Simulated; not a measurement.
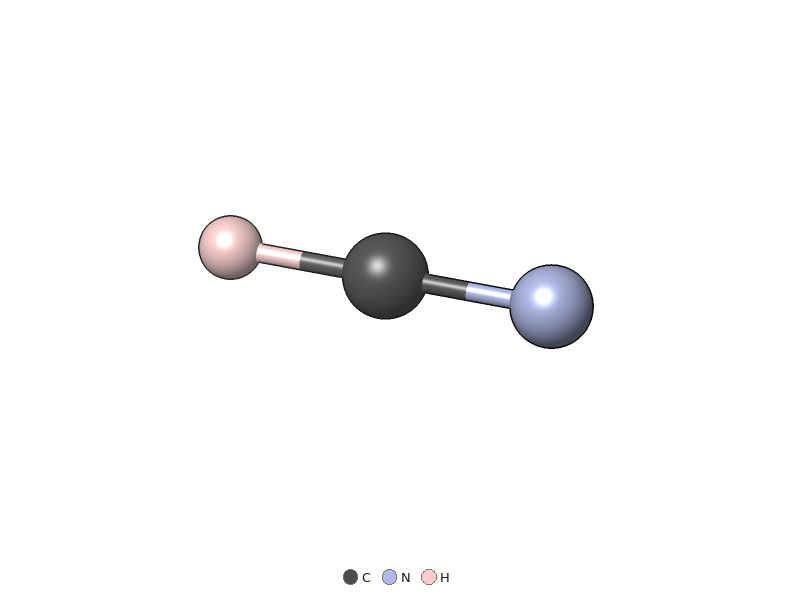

Source: calculation with the program.

A ball-and-stick model of a molecule. Every bond is drawn as one stick, whatever its order.

Question: Give the formula.

Answer: CHN, 3 atoms: 1 carbon, 1 hydrogen and 1 nitrogen.

Question: Give the symmetry (Schoenflies symbol).

Answer: C∞v.

Question: Count the bonded pairs by element.

Answer: 1 C–N, 1 C–H. Sticks follow a distance rule.

The PBE0-D4/def2-TZVP relaxation behind this (3 atoms in its input) took 2.4 s on 2 threads of Arm Neoverse N1. The host was shared, so the time is rough. The program was a development build.
